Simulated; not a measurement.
## Run report: CH7BSSi2, nudged elastic band (part 1 of 2)

CH7BSSi2, SMILES [SiH3]B([SiH3])C=S, computed with RKS CAM-B3LYP-D4/6-31G.

The run did not end well. It belongs to a series of runs on one base structure; here: band between the two ends.

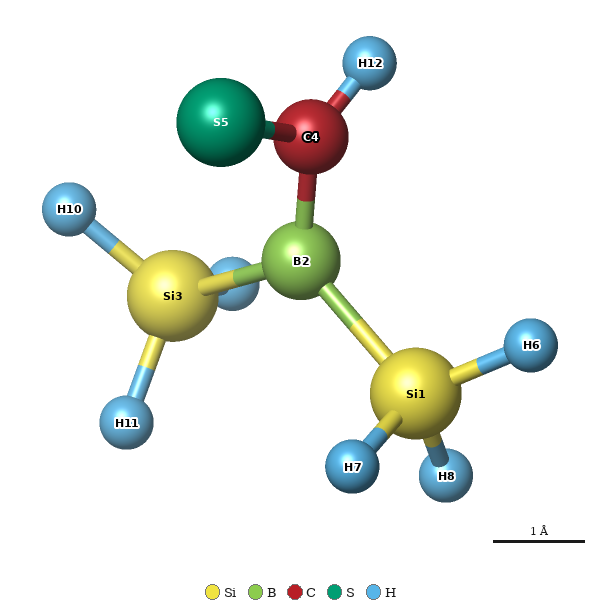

The input geometry (ball-and-stick view, seen at a tilt; atoms are numbered from 1 in the order of the input). Bond lengths as drawn: B–C 1.51 Å, B–Si 2.03 Å, C–H 1.09 Å, C–S 1.69 Å and H–Si 1.50 Å.

Input:
```yaml
crystal:
  periodic: [false, false, false]
  atoms:
    - { symbol: Si, position_ang: [-1.812518, -0.489747, -0.020458] }
    - { symbol: B, position_ang: [0.049403, 0.328132, -0.029471] }
    - { symbol: Si, position_ang: [1.644626, -0.782736, 0.550426] }
    - { symbol: C, position_ang: [0.227493, 1.753007, -0.506266] }
    - { symbol: S, position_ang: [0.556428, 1.839423, -2.159543] }
    - { symbol: H, position_ang: [-2.897815, 0.541182, 0.057795] }
    - { symbol: H, position_ang: [-1.975678, -1.258933, -1.297435] }
    - { symbol: H, position_ang: [-1.967582, -1.444981, 1.125193] }
    - { symbol: H, position_ang: [1.703577, -0.708582, 2.051765] }
    - { symbol: H, position_ang: [2.936268, -0.267873, -0.003476] }
    - { symbol: H, position_ang: [1.478632, -2.223656, 0.175982] }
    - { symbol: H, position_ang: [0.134267, 2.659565, 0.089387] }
basis:
  gaussian: { orbitals: "6-31G" }
hamiltonian:
  xc: cam_b3lyp
  dispersion: d4
neb:
  order_check: false
  images: 7
  f_tol: 0.03
  max_iterations: 25
  initial_path: idpp
  final_atoms:
    - { symbol: Si, position_ang: [-1.8157375, -0.46526166, 0.06278307] }
    - { symbol: B, position_ang: [0.07961215, 0.21497049, -0.22566321] }
    - { symbol: Si, position_ang: [1.64817697, -0.70979795, 0.6691298] }
    - { symbol: C, position_ang: [0.29123911, 1.42895013, -1.10406897] }
    - { symbol: S, position_ang: [0.29525042, 2.86267975, -0.21399882] }
    - { symbol: H, position_ang: [-2.65719376, 0.63225413, 0.63908252] }
    - { symbol: H, position_ang: [-2.40296025, -0.85962311, -1.26327097] }
    - { symbol: H, position_ang: [-1.86910626, -1.65478009, 0.97091519] }
    - { symbol: H, position_ang: [1.38280788, -0.87520184, 2.13484] }
    - { symbol: H, position_ang: [2.94702496, 0.00974451, 0.47837722] }
    - { symbol: H, position_ang: [1.76400096, -2.08449359, 0.07134172] }
    - { symbol: H, position_ang: [0.4139863, 1.44536023, -2.18556855] }
```

Command:
```bash
dft run input.yaml --threads 1 --pin off --max-ram 2048MiB --backend cpu --events-out ev --progress --plain --runs-dir out
```

Output:
```
Engine: dft, x86_64-unknown-linux-gnu
Functional definition: CAM-B3LYP
  parameter alpha = 0.19
  parameter beta = 0.46
  parameter omega = 0.33/bohr
  parameter ac = 0.81
  exchange = (1 - alpha - beta)*b88_x + beta*b88_x_sr(omega) + alpha*exact_x + beta*exact_x_lr(omega)
  correlation = (1 - ac)*vwn5_c + ac*lyp_c
951 factors; integrals over basis functions are off by at most 2.0e-4 eV
425 factors; integrals over basis functions are off by at most 4.1e-7 eV
mean field evaluation 1: about -28410.2730 eV, gradient 1.4e1 eV
mean field evaluation 2: about -28410.7580 eV, gradient 9.1e0 eV
mean field evaluation 4: about -28411.0116 eV, gradient 1.0e0 eV
mean field evaluation 8: about -28411.0108 eV, gradient 2.7e-2 eV
mean field -28411.01084327 eV, -1044.0853908155 hartree, gradient 8.6e-5 eV, S^2 0.000000; 0 other end points of the search recorded, 0 dependent functions left out
the calculation of the forces begins
reference -28411.01098915 eV, -1044.0853961765 hartree; 31, 31 occupied and 40, 40 virtual orbitals, 951 factors
951 factors; integrals over basis functions are off by at most 2.0e-4 eV
425 factors; integrals over basis functions are off by at most 4.1e-7 eV
mean field evaluation 16: about -28410.2697 eV, gradient 1.4e1 eV
mean field -28411.00741590 eV, -1044.0852648620 hartree, gradient 7.0e-5 eV, S^2 0.000000; 0 other end points of the search recorded, 0 dependent functions left out
[... from here on the field's lines of each further geometry are left out, up to the last ...]
NEB iter   1: max|band force component| = 2.206e0 eV/Å  barrier→ = 0.6313 eV  barrier← = 0.6278 eV  Δτ_max = 0.1888 Å  (253 SCF iters)
NEB iter   2: max|band force component| = 2.260e0 eV/Å  barrier→ = 0.6163 eV  barrier← = 0.6129 eV  Δτ_max = 0.1036 Å  (255 SCF iters)
NEB iter   3: max|band force component| = 8.177e-1 eV/Å  barrier→ = 0.4129 eV  barrier← = 0.4094 eV  Δτ_max = 0.0755 Å  (238 SCF iters)
NEB iter   4: max|band force component| = 7.027e-1 eV/Å  barrier→ = 0.3660 eV  barrier← = 0.3625 eV  Δτ_max = 0.0371 Å  (230 SCF iters)
NEB iter   5: max|band force component| = 5.680e-1 eV/Å  barrier→ = 0.3583 eV  barrier← = 0.3548 eV  Δτ_max = 0.0960 Å  (220 SCF iters)
NEB iter   6: max|band force component| = 1.891e-1 eV/Å  barrier→ = 0.3498 eV  barrier← = 0.3463 eV  CI = image 4  Δτ_max = 0.0408 Å  (220 SCF iters)
NEB iter   7: max|band force component| = 1.006e-1 eV/Å  barrier→ = 0.3497 eV  barrier← = 0.3462 eV  CI = image 4  Δτ_max = 0.0838 Å  (223 SCF iters)
NEB iter   8: max|band force component| = 1.716e-1 eV/Å  barrier→ = 0.3494 eV  barrier← = 0.3459 eV  CI = image 4  Δτ_max = 0.0420 Å  (223 SCF iters)
NEB iter   9: max|band force component| = 1.524e-1 eV/Å  barrier→ = 0.3488 eV  barrier← = 0.3453 eV  CI = image 4  Δτ_max = 0.0421 Å  (217 SCF iters)
NEB iter  10: max|band force component| = 1.144e-1 eV/Å  barrier→ = 0.3481 eV  barrier← = 0.3446 eV  CI = image 4  Δτ_max = 0.0423 Å  (217 SCF iters)
NEB iter  11: max|band force component| = 5.725e-1 eV/Å  barrier→ = 0.3473 eV  barrier← = 0.3439 eV  CI = image 4  Δτ_max = 0.0212 Å  (223 SCF iters)
NEB iter  12: max|band force component| = 3.166e-1 eV/Å  barrier→ = 0.3470 eV  barrier← = 0.3435 eV  CI = image 4  Δτ_max = 0.0421 Å  (221 SCF iters)
NEB iter  13: max|band force component| = 1.462e-1 eV/Å  barrier→ = 0.3466 eV  barrier← = 0.3432 eV  CI = image 4  Δτ_max = 0.0838 Å  (216 SCF iters)
NEB iter  14: max|band force component| = 1.359e-1 eV/Å  barrier→ = 0.3459 eV  barrier← = 0.3424 eV  CI = image 4  Δτ_max = 0.0490 Å  (218 SCF iters)
NEB iter  15: max|band force component| = 8.899e-2 eV/Å  barrier→ = 0.3455 eV  barrier← = 0.3420 eV  CI = image 4  Δτ_max = 0.0416 Å  (217 SCF iters)
NEB iter  16: max|band force component| = 3.386e-2 eV/Å  barrier→ = 0.3451 eV  barrier← = 0.3417 eV  CI = image 4  Δτ_max = 0.0843 Å  (217 SCF iters)
NEB iter  17: max|band force component| = 1.034e0 eV/Å  barrier→ = 0.3447 eV  barrier← = 0.3412 eV  CI = image 4  Δτ_max = 0.0425 Å  (218 SCF iters)
NEB iter  18: max|band force component| = 2.268e-1 eV/Å  barrier→ = 0.3441 eV  barrier← = 0.3406 eV  CI = image 4  Δτ_max = 0.0839 Å  (213 SCF iters)
NEB iter  19: max|band force component| = 1.511e0 eV/Å  barrier→ = 0.3435 eV  barrier← = 0.3400 eV  CI = image 4  Δτ_max = 0.0428 Å  (223 SCF iters)
NEB iter  20: max|band force component| = 4.853e-1 eV/Å  barrier→ = 0.3430 eV  barrier← = 0.3395 eV  CI = image 4  Δτ_max = 0.0841 Å  (218 SCF iters)
NEB iter  21: max|band force component| = 2.928e-1 eV/Å  barrier→ = 0.3427 eV  barrier← = 0.3392 eV  CI = image 4  Δτ_max = 0.0837 Å  (214 SCF iters)
NEB iter  22: max|band force component| = 1.072e-1 eV/Å  barrier→ = 0.3421 eV  barrier← = 0.3386 eV  CI = image 4  Δτ_max = 0.0316 Å  (206 SCF iters)
NEB iter  23: max|band force component| = 5.150e-2 eV/Å  barrier→ = 0.3416 eV  barrier← = 0.3381 eV  CI = image 4  Δτ_max = 0.0278 Å  (212 SCF iters)
NEB iter  24: max|band force component| = 4.846e-2 eV/Å  barrier→ = 0.3413 eV  barrier← = 0.3378 eV  CI = image 4  Δτ_max = 0.0288 Å  (207 SCF iters)
the calculation of the forces begins
reference -28410.97106875 eV, -1044.0839291285 hartree; 31, 31 occupied and 40, 40 virtual orbitals, 951 factors
these checks for a lower state are left out or cut short: starts, cluster_reference, orbital_swaps, neighbouring_geometries, increment
951 factors; integrals over basis functions are off by at most 2.0e-4 eV
425 factors; integrals over basis functions are off by at most 4.1e-7 eV
mean field -28411.00959249 eV, -1044.0853448501 hartree, gradient 2.2e-5 eV, S^2 0.000000; 0 other end points of the search recorded, 0 dependent functions left out
the calculation of the forces begins
reference -28411.00973827 eV, -1044.0853502072 hartree; 31, 31 occupied and 40, 40 virtual orbitals, 951 factors
NEB iter  25: max|band force component| = 6.162e-2 eV/Å  barrier→ = 0.3409 eV  barrier← = 0.3375 eV  CI = image 4  Δτ_max = 0.0144 Å  (211 SCF iters)
```

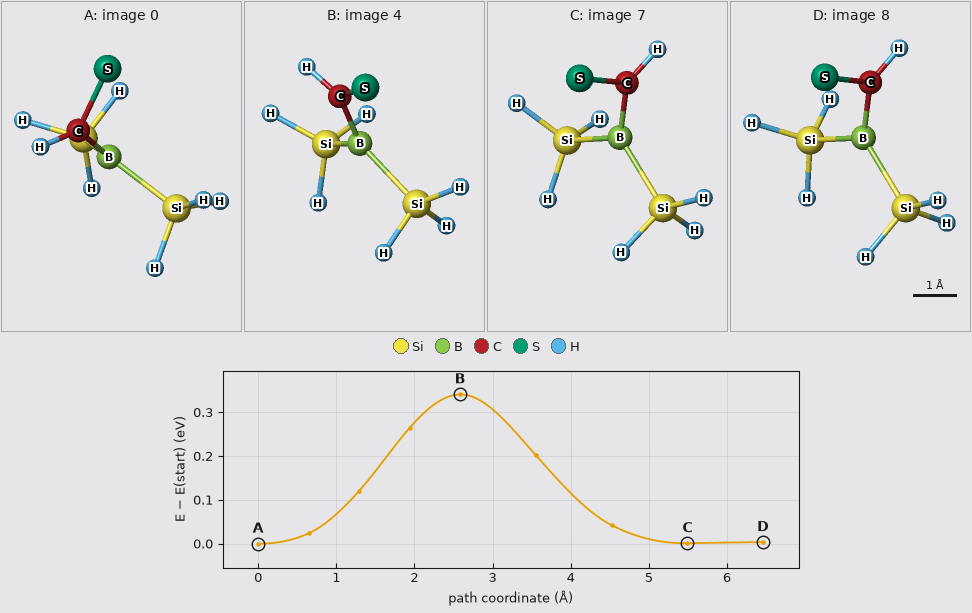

Images of the last band (counted from 0; ball-and-stick, seen at a tilt) above the energy along the path; the line is a cubic interpolation that uses the forces. The highest image is number 4, 0.341 eV above the start and 0.337 eV above the end (the climbing image); the end lies 0.003 eV above the start. The path is 6.46 Å long. The band had not converged after 25 iterations.

The CAM-B3LYP-D4/6-31G path search behind this (12 atoms in its input) lasted 18 min of wall time on one thread of Intel Xeon at 2.7 GHz, with a peak memory of 0.22 GiB. The host was shared, and the program was a development build.
